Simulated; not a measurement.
C₅H₈: single-point calculation

- system: C₅H₈, multiplicity 3
- method: B2PLYP/6-31G*, UKS

The geometry is that of the parent species in another charge or spin state. The geometry comes from this level: PBE0-D4/def2-TZVP.

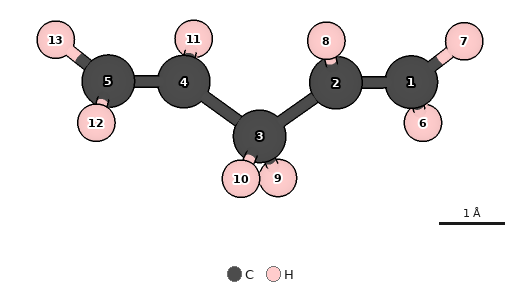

Fig. 1: The structure as given in the input (ball-and-stick view, seen at a tilt; atoms are numbered from 1 in the order of the input). Bond lengths as drawn: C–C 1.33 to 1.50 Å and C–H 1.08 to 1.10 Å.

### Input file
```yaml
crystal:
  periodic: [false, false, false]
  atoms:
    - {symbol: C, position_ang: [-0.915460, 1.603210, -1.477320]}
    - {symbol: C, position_ang: [0.029350, 0.880420, -0.893480]}
    - {symbol: C, position_ang: [-0.156070, -0.510820, -0.370950]}
    - {symbol: C, position_ang: [0.061710, -0.583130, 1.109020]}
    - {symbol: C, position_ang: [1.009800, -1.294020, 1.702060]}
    - {symbol: H, position_ang: [-1.916380, 1.209870, -1.628060]}
    - {symbol: H, position_ang: [-0.724340, 2.610440, -1.828840]}
    - {symbol: H, position_ang: [1.019910, 1.308400, -0.752450]}
    - {symbol: H, position_ang: [-1.168910, -0.850990, -0.614460]}
    - {symbol: H, position_ang: [0.544880, -1.190850, -0.868020]}
    - {symbol: H, position_ang: [-0.614050, 0.017810, 1.714420]}
    - {symbol: H, position_ang: [1.705180, -1.899450, 1.128320]}
    - {symbol: H, position_ang: [1.124390, -1.300900, 2.779760]}
basis:
  gaussian: {orbitals: 6-31G_st_-spherical.json}
magnetization: {spin_polarized: true, initial_magnetization: 2}
hamiltonian: {xc: {name: B2PLYP}}
correlation: {frozen_orbitals: {C: 1, H: 0}}
accuracy: high
output: {orbitals: {seedname: orbitals}}
```

Hardware: 1 thread of Arm Neoverse V2, 24 GiB of memory available, shared host.

Launched with:
```bash
dft run molecule.yaml --threads 1 --pin off --max-ram 3480MiB --events-out events.jsonl --progress --plain --runs-dir runs
```

### Output
```
Functional definition: B2PLYP
  name "B2PLYP"
  parameter a = 0.53
  parameter c = 0.27
  exchange = (1 - a)*b88_x + a*exact_x
  correlation = (1 - c)*lyp_c + c*(mp2_os + mp2_ss)
2154 factors; integrals over basis functions are off by at most 7.6e-9 eV
mean field evaluation 1: about -5292.4931 eV, gradient 2.6e1 eV
mean field evaluation 2: about -5292.4852 eV, gradient 2.6e1 eV
mean field evaluation 4: about -5296.1749 eV, gradient 1.5e0 eV
mean field evaluation 8: about -5296.2071 eV, gradient 1.2e-1 eV
mean field evaluation 16: about -5297.4548 eV, gradient 1.2e0 eV
mean field -5297.49553688 eV, -194.6793702090 hartree, gradient 1.6e-8 eV, S^2 2.011274; 0 other end points of the search recorded, 0 dependent functions left out
5 core orbitals not correlated: weight in the atoms' cores, before any rotation towards them, 1.000 or more for the frozen orbitals, at most 0.000 for the correlated occupied ones
reference -5297.49556112 eV, -194.6793710996 hartree; 15, 13 occupied and 66, 68 virtual orbitals, 2154 factors
second order -19.47356769 eV of doubles, -0.00000000 eV of singles
Total energy: -5302.75342440 eV, -194.8725940112 hartree
```

### Results in brief

```json
{"quantity": "outcome", "value": "converged"}
{"quantity": "total energy", "value": "−194.872594 hartree"}
{"quantity": "SCF energy", "value": "−194.679371 hartree"}
{"quantity": "basis functions", "value": "86"}
{"quantity": "⟨S²⟩", "value": "2.011"}
{"quantity": "SCF solution under orbital rotations", "value": "stable"}
{"quantity": "HOMO (either spin)", "value": "−3.97 eV"}
{"quantity": "LUMO (either spin)", "value": "−1.74 eV"}
{"quantity": "wall time", "value": "17 s"}
{"quantity": "peak memory", "value": "0.43 GiB"}
```
